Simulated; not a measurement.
**Geometry relaxation of C₂H₇BrClGa**

C₂H₇BrClGa, computed with RKS PBE/def2-SVP.

The input holds or restrains some coordinates. It belongs to a series of runs on one base structure; here: pulled along the bonds that form and break, towards end A. Figures and captions count atoms from 1; the log counts them from 0 in places.

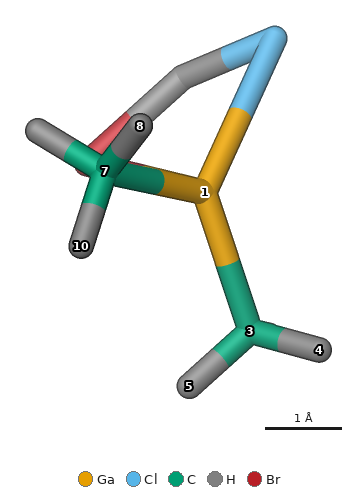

Fig. 1: The starting structure (stick view, seen at an oblique angle; atoms are numbered from 1 in the order of the input). Sticks mark near contacts. Bond lengths as drawn: Br–Ga 2.72 Å, Br–H 1.71 Å, Cl–Ga 2.59 Å, Cl–H 1.53 Å, C–Ga 1.98 Å and C–H 1.11 Å.

Results in brief

| quantity | value |
| --- | --- |
| outcome | converged under the restraints of the input |
| total energy | −137089.7442 eV |
| mean-field energy | −137089.7442 eV |
| largest force (length of the vector) at the end, held atoms and coordinates included | 1.237 eV/Å |
| hardware | 4 threads of Arm Neoverse V2, 24 GiB of memory available, shared host |
| wall time | 20 s (CPU time 73 s) |
| peak memory | 0.22 GiB |

Input file
```yaml
crystal:
  periodic: [false, false, false]
  atoms:
    - { symbol: Ga, position_ang: [0.0, 0.0, 0.0] }
    - { symbol: Cl, position_ang: [0.0, 0.0, 2.59] }
    - { symbol: C, position_ang: [1.7147, 0.0, -0.99] }
    - { symbol: H, position_ang: [2.0443, -1.0462, -1.1602] }
    - { symbol: H, position_ang: [1.5782, 0.508, -1.9674] }
    - { symbol: H, position_ang: [2.4842, 0.5381, -0.3982] }
    - { symbol: C, position_ang: [-1.7147, 0.0, -0.99] }
    - { symbol: H, position_ang: [-2.2748, -0.9305, -0.7608] }
    - { symbol: H, position_ang: [-2.3188, 0.8797, -0.6846] }
    - { symbol: H, position_ang: [-1.513, 0.0508, -2.0803] }
    - { symbol: Br, position_ang: [0.1219, 2.5784, 0.8577] }
    - { symbol: H, position_ang: [0.0692, 1.4628, 2.1491] }
basis:
  gaussian: { orbitals: def2-SVP }
hamiltonian:
  xc: pbe
relax:
  f_tol: 0.15
  max_steps: 25
  restrain:
    - { distance: [0, 10], at: 3.62, k: 30.0 }
    - { distance: [11, 1], at: 2.57, k: 30.0 }
    - { distance: [0, 1], at: 2.24, k: 30.0 }
    - { distance: [11, 10], at: 1.55, k: 30.0 }
output:
  orbitals: {}
```

Command:
```bash
dft run input.yaml --threads 4 --pin off --max-ram 5120MiB --backend cpu --events-out ev --progress --plain --runs-dir out
```

What the program printed
```
The last accepted step is kept in [file] (removed where the run ends without a failure and the disk answers)
Engine: dft, aarch64-unknown-linux-gnu
Functional definition: PBE
  parameter kappa = 0.804
  parameter beta = 0.06672455060314922
  exchange = pbe_x(kappa = kappa, mu = beta*pi^2/3)
  correlation = pbe_c(beta = beta)
1617 factors; their error is unknown
mean field evaluation 1: about -137074.1135 eV, gradient 8.1e1 eV
mean field evaluation 2: about -137044.5574 eV, gradient 1.2e2 eV
mean field evaluation 4: about -137089.1876 eV, gradient 9.2e0 eV
mean field evaluation 8: about -137089.4436 eV, gradient 1.5e-1 eV
mean field evaluation 16: about -137089.3390 eV, gradient 7.0e-4 eV
mean field -137089.33900928 eV, -5037.9402860996 hartree, gradient 3.1e-5 eV, S^2 0.000000; 0 other end points of the search recorded, 0 dependent functions left out
the calculation of the forces begins
reference -137089.33904953 eV, -5037.9402875788 hartree; 51, 51 occupied and 94, 94 virtual orbitals, 1617 factors
relax step   1: F+E_penalty+E_count = -137089.33900928 eV  Δ(F+E_penalty+E_count) = +0.000e0 eV  max|allowed force component| = 1.512e0 eV/Å  E_restraint = 30.60136864 eV  max|allowed force component, restraints' pulls added| = 3.310e1 eV/Å  Δτ_max = 0.0000 Å  (28 SCF iters, accepted)
  distance Ga 0 - Br 10 = 2.7200 Å
  distance H 11 - Cl 1 = 1.5294 Å
  distance Ga 0 - Cl 1 = 2.5900 Å
  distance H 11 - Br 10 = 1.7074 Å
these checks for a lower state are left out or cut short: starts, cluster_reference, orbital_swaps, neighbouring_geometries, increment
1617 factors; their error is unknown
mean field -137089.27019128 eV, -5037.9377570848 hartree, gradient 1.8e-5 eV, S^2 0.000000; 0 other end points of the search recorded, 0 dependent functions left out
[... from here on the field's lines of each further geometry are left out, up to the last ...]
relax step   2: F+E_penalty+E_count = -137089.27019128 eV  Δ(F+E_penalty+E_count) = +6.882e-2 eV  max|allowed force component| = 1.615e0 eV/Å  E_restraint = 13.18496828 eV  max|allowed force component, restraints' pulls added| = 2.213e1 eV/Å  Δτ_max = 0.1948 Å  (33 SCF iters, accepted)
relax step   3: F+E_penalty+E_count = -137089.28985014 eV  Δ(F+E_penalty+E_count) = -1.966e-2 eV  max|allowed force component| = 1.727e0 eV/Å  E_restraint = 3.62827153 eV  max|allowed force component, restraints' pulls added| = 1.007e1 eV/Å  Δτ_max = 0.1949 Å  (33 SCF iters, accepted)
relax step   4: F+E_penalty+E_count = -137089.39135155 eV  Δ(F+E_penalty+E_count) = -1.015e-1 eV  max|allowed force component| = 1.711e0 eV/Å  E_restraint = 0.21840198 eV  max|allowed force component, restraints' pulls added| = 2.977e0 eV/Å  Δτ_max = 0.1948 Å  (29 SCF iters, accepted)
relax step   5: F+E_penalty+E_count = -137089.64982442 eV  Δ(F+E_penalty+E_count) = -2.585e-1 eV  max|allowed force component| = 8.844e-1 eV/Å  E_restraint = 0.04801585 eV  max|allowed force component, restraints' pulls added| = 1.202e0 eV/Å  Δτ_max = 0.1921 Å  (28 SCF iters, accepted)
relax step   6: F+E_penalty+E_count = -137089.69422707 eV  Δ(F+E_penalty+E_count) = -4.440e-2 eV  max|allowed force component| = 1.133e0 eV/Å  E_restraint = 0.01761514 eV  max|allowed force component, restraints' pulls added| = 3.359e-1 eV/Å  Δτ_max = 0.2000 Å  (28 SCF iters, accepted)
relax step   7: F+E_penalty+E_count = -137089.71476801 eV  Δ(F+E_penalty+E_count) = -2.054e-2 eV  max|allowed force component| = 1.193e0 eV/Å  E_restraint = 0.01558266 eV  max|allowed force component, restraints' pulls added| = 6.935e-1 eV/Å  Δτ_max = 0.1542 Å  (27 SCF iters, accepted)
relax step   8: F+E_penalty+E_count = -137089.73702905 eV  Δ(F+E_penalty+E_count) = -2.226e-2 eV  max|allowed force component| = 1.121e0 eV/Å  E_restraint = 0.02112624 eV  max|allowed force component, restraints' pulls added| = 2.792e-1 eV/Å  Δτ_max = 0.0847 Å  (29 SCF iters, accepted)
the calculation of the forces begins
reference -137089.74419123 eV, -5037.9551762615 hartree; 51, 51 occupied and 94, 94 virtual orbitals, 1617 factors
relax step   9: F+E_penalty+E_count = -137089.74414904 eV  Δ(F+E_penalty+E_count) = -7.120e-3 eV  max|allowed force component| = 1.038e0 eV/Å  E_restraint = 0.02441951 eV  max|allowed force component, restraints' pulls added| = 3.464e-2 eV/Å  Δτ_max = 0.0584 Å  (29 SCF iters, accepted)
  distance Ga 0 - Br 10 = 3.6172 Å
  distance H 11 - Cl 1 = 2.5650 Å
  distance Ga 0 - Cl 1 = 2.2380 Å
  distance H 11 - Br 10 = 1.5101 Å
1617 factors; their error is unknown
mean field evaluation 96: about -137089.7441 eV, gradient 1.7e-4 eV
```

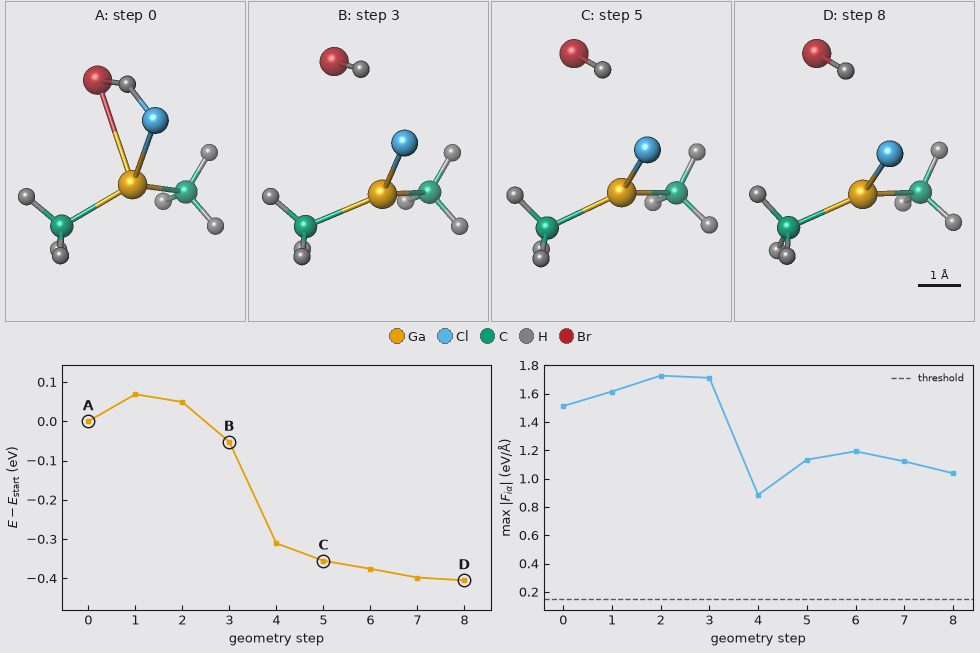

Fig. 2: Frames of the restrained relaxation (ball-and-stick view, seen at a tilt) above the curves, on which the letters mark them (the first geometry is step 0 here and step 1 in the log).

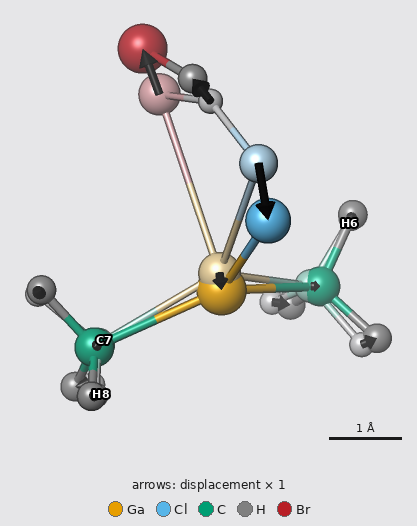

Fig. 3: Start (faint) and end (solid) with the displacements as black arrows, at true length (ball-and-stick view, seen at a tilt). The two geometries are laid on each other by the best rigid fit. The largest move after the best rigid fit is that of Cl2, 0.84 Å. By element the largest moves are Cl 0.84 Å, Br 0.69 Å, H 0.53 Å, Ga 0.25 Å, C 0.13 Å. Distances before and after: Cl2–H12 1.529 → 2.565 Å, Ga1–Br11 2.720 → 3.617 Å, Ga1–Cl2 2.590 → 2.238 Å, Br11–H12 1.707 → 1.510 Å. Bonds break: Cl2–H12 (1.53 → 2.57 Å), Ga1–Br11 (2.72 → 3.62 Å). Among the angles that change: C3–Ga1–C7 120.0° → 134.8°, Cl2–Ga1–C3 120.0° → 112.5°. The energy falls by 0.405 eV in 8 geometry steps. The largest force component goes from 1.5 to 1 eV/Å. (Atoms are counted from 1 in the order of the input.)

```
mean field -137089.74414904 eV, -5037.9551747111 hartree, gradient 2.1e-5 eV, S^2 0.000000; 1 other end points of the search recorded, 0 dependent functions left out
the calculation of the forces begins
reference -137089.74419123 eV, -5037.9551762615 hartree; 51, 51 occupied and 94, 94 virtual orbitals, 1617 factors
Total energy: -137089.74419123 eV, -5037.9551762615 hartree
Atom 0 at     0.002677    -0.153709    -0.196570 Å, force     0.012263     0.081246     0.124653 eV/Å
Atom 1 at     0.002887    -0.571864     2.002007 Å, force    -0.000704     0.160460    -0.047000 eV/Å
Atom 2 at     1.816309    -0.078433    -0.947721 Å, force     0.001852     0.013077    -0.008626 eV/Å
Atom 3 at     2.226942    -1.106930    -1.008648 Å, force     0.009559    -0.009816    -0.003493 eV/Å
Atom 4 at     1.809490     0.365069    -1.962025 Å, force     0.021901    -0.004892    -0.013908 eV/Å
Atom 5 at     2.476918     0.517097    -0.288173 Å, force    -0.011727    -0.003864    -0.000031 eV/Å
Atom 6 at    -1.811195    -0.052108    -0.944037 Å, force    -0.014882     0.024692    -0.004814 eV/Å
Atom 7 at    -2.379889    -0.966389    -0.683490 Å, force    -0.003037    -0.014330     0.004063 eV/Å
Atom 8 at    -2.336902     0.815676    -0.496531 Å, force     0.011592    -0.010394    -0.003761 eV/Å
Atom 9 at    -1.789463     0.067721    -2.044204 Å, force    -0.018239    -0.000166    -0.013237 eV/Å
Atom 10 at     0.100003     3.212795     1.122990 Å, force    -0.025690    -1.037573     0.672356 eV/Å
Atom 11 at     0.073423     1.992175     2.011702 Å, force     0.017113     0.801560    -0.706201 eV/Å
Dipole moment:    -0.004761    -0.070119    -0.453062 e Å
```

Trajectory as extended XYZ (Å, eV, eV/Å), 9 frames, from step=1 to step=9
```
12
Properties=species:S:1:pos:R:3:forces:R:3 step=1 energy=-137089.33901
Ga    0.0000    0.0000    0.0000    0.0698   1.5121  -0.2759
Cl    0.0000    0.0000    2.5900   -0.0368  -0.8895  -0.3314
C     1.7147    0.0000   -0.9900    0.4621  -0.5438   0.6639
H     2.0443   -1.0462   -1.1602    0.1572   0.0890  -0.1048
H     1.5782    0.5080   -1.9674   -0.2426  -0.0129   0.1303
H     2.4842    0.5381   -0.3982   -0.0066  -0.1066  -0.1331
C    -1.7147    0.0000   -0.9900   -0.4340  -0.4153   0.5977
H    -2.2748   -0.9305   -0.7608   -0.1781   0.1076  -0.1655
H    -2.3188    0.8797   -0.6846    0.0464  -0.1398   0.0118
H    -1.5130    0.0508   -2.0803    0.1824  -0.0415   0.1217
Br    0.1219    2.5784    0.8577   -0.0283   0.2837  -0.2068
H     0.0692    1.4628    2.1491    0.0086   0.1571  -0.3078
12
Properties=species:S:1:pos:R:3:forces:R:3 step=2 energy=-137089.27019
Ga   -0.0060   -0.1617    0.0270    0.1377   1.6149   0.1144
Cl   -0.0082   -0.1759    2.5400   -0.0027  -0.1662  -1.2423
C     1.7154   -0.0074   -0.9829    0.1176  -0.3506   0.5080
H     2.0484   -1.0466   -1.1624    0.3128  -0.0403  -0.1437
H     1.5744    0.5067   -1.9629   -0.2947  -0.1275   0.3014
H     2.4842    0.5368   -0.3984   -0.0279  -0.1314  -0.0085
C    -1.7169   -0.0064   -0.9841   -0.1413  -0.3855   0.4089
H    -2.2797   -0.9310   -0.7633   -0.3812  -0.0145  -0.1673
H    -2.3173    0.8779   -0.6832    0.1368  -0.1484   0.1258
H    -1.5107    0.0501   -2.0769    0.1703  -0.0647   0.2389
Br    0.1300    2.7603    0.9268   -0.0522  -0.6868   0.7143
H     0.0775    1.6381    2.0857    0.0249   0.5009  -0.8498
12
Properties=species:S:1:pos:R:3:forces:R:3 step=3 energy=-137089.28985
Ga   -0.0103   -0.2846    0.0654    0.1710   1.7268  -0.0554
Cl   -0.0166   -0.3564    2.4669    0.0039  -0.0870  -1.3730
C     1.7130   -0.0127   -0.9751   -0.1531  -0.3975   0.4560
H     2.0539   -1.0472   -1.1644    0.4008  -0.0530  -0.1687
H     1.5691    0.5038   -1.9570   -0.3456  -0.1874   0.4016
H     2.4833    0.5346   -0.3974   -0.0318  -0.1390   0.0751
C    -1.7153   -0.0127   -0.9777    0.0933  -0.4547   0.3568
H    -2.2868   -0.9316   -0.7658   -0.5016  -0.0569  -0.1912
H    -2.3138    0.8753   -0.6802    0.2018  -0.1595   0.1992
H    -1.5079    0.0487   -2.0722    0.1763  -0.0854   0.3165
Br    0.1360    2.8956    0.9711   -0.0400  -0.6221   0.6989
H     0.0865    1.8281    2.0517    0.0250   0.5157  -0.7158
12
Properties=species:S:1:pos:R:3:forces:R:3 step=4 energy=-137089.39135
Ga   -0.0112   -0.3605    0.0760    0.1506   1.7115  -0.6308
Cl   -0.0227   -0.5058    2.3420    0.0086  -0.0734  -0.6877
C     1.7103   -0.0305   -0.9605   -0.2526  -0.3874   0.3434
H     2.0763   -1.0527   -1.1717    0.3881  -0.0472  -0.1523
H     1.5496    0.4925   -1.9365   -0.3088  -0.1980   0.3909
H     2.4798    0.5262   -0.3906   -0.0510  -0.1373   0.1194
C    -1.7142   -0.0324   -0.9655    0.1818  -0.4347   0.2852
H    -2.3145   -0.9374   -0.7746   -0.4747  -0.0595  -0.1779
H    -2.3001    0.8653   -0.6676    0.2361  -0.1674   0.2218
H    -1.4984    0.0416   -2.0571    0.1330  -0.0995   0.2854
Br    0.1423    3.0439    1.0040   -0.0381  -0.6809   0.7219
H     0.0940    1.9909    2.0674    0.0271   0.5738  -0.7192
12
Properties=species:S:1:pos:R:3:forces:R:3 step=5 energy=-137089.64982
Ga   -0.0040   -0.2401   -0.0567    0.0256   0.0262  -0.1790
Cl   -0.0123   -0.4786    2.1583   -0.0021   0.0531  -0.0482
C     1.7821   -0.1103   -0.9592   -0.3892   0.0192   0.0380
H     2.2433   -1.0931   -1.2155   -0.2067   0.1677   0.0991
H     1.5465    0.4376   -1.8995    0.2580  -0.0809   0.0412
H     2.5003    0.4792   -0.3541   -0.0711  -0.0428  -0.0235
C    -1.7849   -0.1081   -0.9663    0.3072   0.0444   0.1483
H    -2.4773   -0.9669   -0.8160    0.2253   0.1283   0.0881
H    -2.2790    0.8243   -0.6085    0.0390  -0.1674  -0.0846
H    -1.5528   -0.0083   -2.0470   -0.1756   0.0307   0.0034
Br    0.1377    3.1855    1.1338   -0.0419  -0.8553   0.8015
H     0.0915    2.1199    2.1958    0.0315   0.6768  -0.8844
12
Properties=species:S:1:pos:R:3:forces:R:3 step=6 energy=-137089.69423
Ga    0.0009   -0.1985   -0.0666    0.0063  -0.0297  -0.1305
Cl   -0.0076   -0.5596    2.1389    0.0047   0.1826  -0.1323
C     1.7815   -0.0917   -0.9414   -0.0885   0.0323  -0.0025
H     2.2333   -1.0905   -1.1341   -0.1539   0.0625   0.0932
H     1.6249    0.4096   -1.9203    0.0965  -0.0200   0.0447
H     2.5007    0.5010   -0.3405   -0.0739  -0.0252  -0.0002
C    -1.7787   -0.0754   -0.9423    0.0706   0.0827   0.0875
H    -2.4337   -0.9572   -0.7768    0.1554   0.0375   0.0741
H    -2.3093    0.8231   -0.5565    0.0589  -0.0931  -0.0391
H    -1.6133    0.0505   -2.0317   -0.0659   0.0114   0.0138
Br    0.1173    3.2177    1.1085   -0.0435  -1.1333   0.7652
H     0.0754    2.0121    2.0282    0.0333   0.8921  -0.7738
12
Properties=species:S:1:pos:R:3:forces:R:3 step=7 energy=-137089.71477
Ga    0.0061   -0.1623   -0.1389   -0.0030   0.1660   0.0192
Cl   -0.0017   -0.5918    2.0571    0.0104   0.1840  -0.1290
C     1.7888   -0.0728   -0.9551    0.2250  -0.1255  -0.3414
H     2.2086   -1.1066   -1.0185   -0.0745   0.2098   0.0161
H     1.7474    0.3496   -1.9921   -0.0329  -0.1401   0.3753
H     2.4852    0.5344   -0.3444   -0.0314  -0.0006   0.0189
C    -1.7794   -0.0469   -0.9472   -0.2282  -0.1455  -0.1667
H    -2.3781   -0.9445   -0.6691    0.0819   0.1386  -0.0694
H    -2.3193    0.8441   -0.5665    0.0481  -0.0019   0.0370
H    -1.7205    0.0276   -2.0590    0.0118  -0.0447   0.2579
Br    0.0929    3.2246    1.1595   -0.0329  -1.1926   0.7596
H     0.0611    1.9856    2.0395    0.0257   0.9524  -0.7776
12
Properties=species:S:1:pos:R:3:forces:R:3 step=8 energy=-137089.73703
Ga   -0.0004   -0.1584   -0.1687    0.0048   0.0872   0.0925
Cl   -0.0101   -0.5918    2.0272    0.0111   0.1900  -0.0810
C     1.8040   -0.0676   -0.9379    0.0897  -0.0270  -0.1057
H     2.2166   -1.0974   -1.0200   -0.0264   0.0836   0.0022
H     1.7801    0.3887   -1.9511    0.0166  -0.0587   0.1123
H     2.4792    0.5205   -0.2850   -0.0370  -0.0178  -0.0115
C    -1.8036   -0.0528   -0.9393   -0.0888  -0.0591  -0.0911
H    -2.3820   -0.9668   -0.6834    0.0508   0.0844  -0.0281
H    -2.3362    0.8199   -0.5096    0.0164  -0.0153   0.0049
H    -1.7607    0.0612   -2.0435   -0.0245  -0.0206   0.1093
Br    0.1157    3.2199    1.1144   -0.0273  -1.1214   0.6646
H     0.0887    1.9656    1.9620    0.0145   0.8748  -0.6684
12
Properties=species:S:1:pos:R:3:forces:R:3 step=9 energy=-137089.74415
Ga    0.0027   -0.1537   -0.1966    0.0123   0.0812   0.1247
Cl    0.0029   -0.5719    2.0020   -0.0007   0.1605  -0.0470
C     1.8163   -0.0784   -0.9477    0.0019   0.0131  -0.0086
H     2.2269   -1.1069   -1.0086    0.0096  -0.0098  -0.0035
H     1.8095    0.3651   -1.9620    0.0219  -0.0049  -0.0139
H     2.4769    0.5171   -0.2882   -0.0117  -0.0039   0.0000
C    -1.8112   -0.0521   -0.9440   -0.0149   0.0247  -0.0048
H    -2.3799   -0.9664   -0.6835   -0.0030  -0.0143   0.0041
H    -2.3369    0.8157   -0.4965    0.0116  -0.0104  -0.0038
H    -1.7895    0.0677   -2.0442   -0.0182  -0.0002  -0.0132
Br    0.1000    3.2128    1.1230   -0.0257  -1.0376   0.6724
H     0.0734    1.9922    2.0117    0.0171   0.8016  -0.7062
```

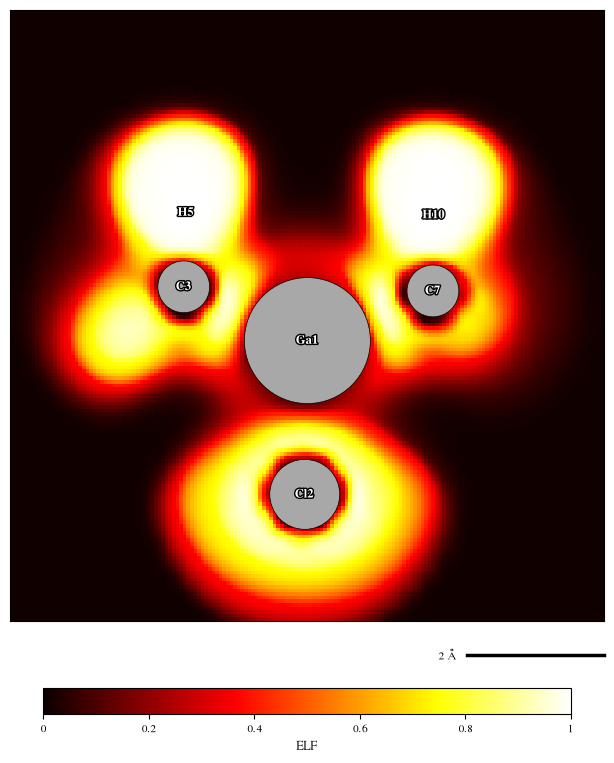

Fig. 4: ELF on the plane of atoms Cl2, Ga1 and C7. Grey discs, where drawn, cover atomic cores. C–Ga (1.96 Å): the ELF peaks at about 0.90 in the valence shell of C, 0.7 Å from its nucleus, and is about 0.55 at the midpoint. Ga–Cl (2.24 Å): the ELF peaks at about 0.85 in the valence shell of Cl, 0.8 Å from its nucleus, and is about 0.55 at the midpoint. C–H (1.11 Å): the ELF climbs to about 1 towards the hydrogen, as it does in any bond to H; a covalent bond by its length.

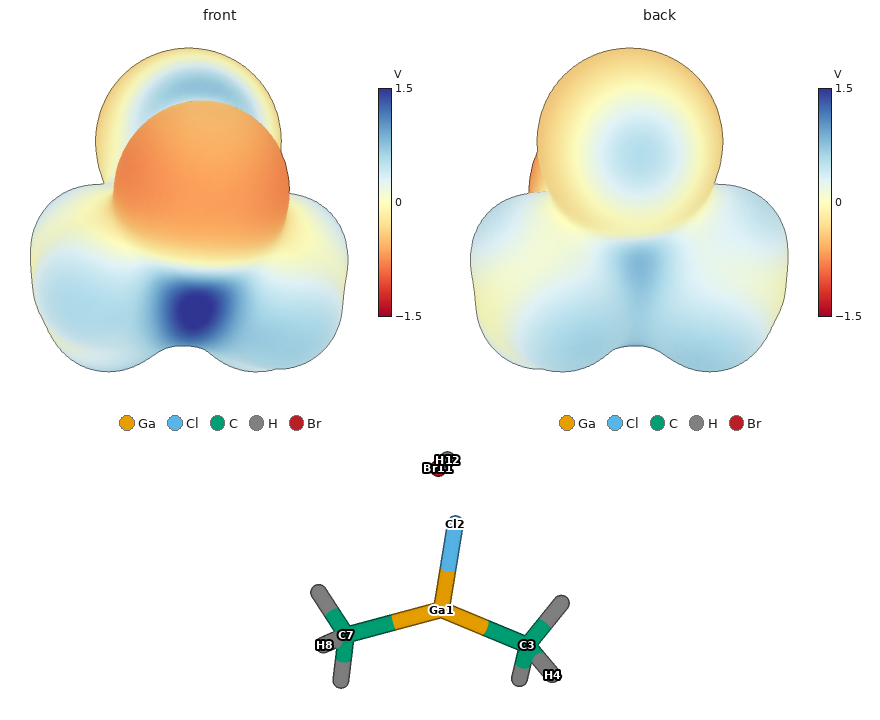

Fig. 5: The electrostatic potential painted on the density surface at 0.001 e/bohr³, seen at a tilt and from behind; the colour scale runs from red (negative) to blue (positive). The bare structure is drawn below in the same view.
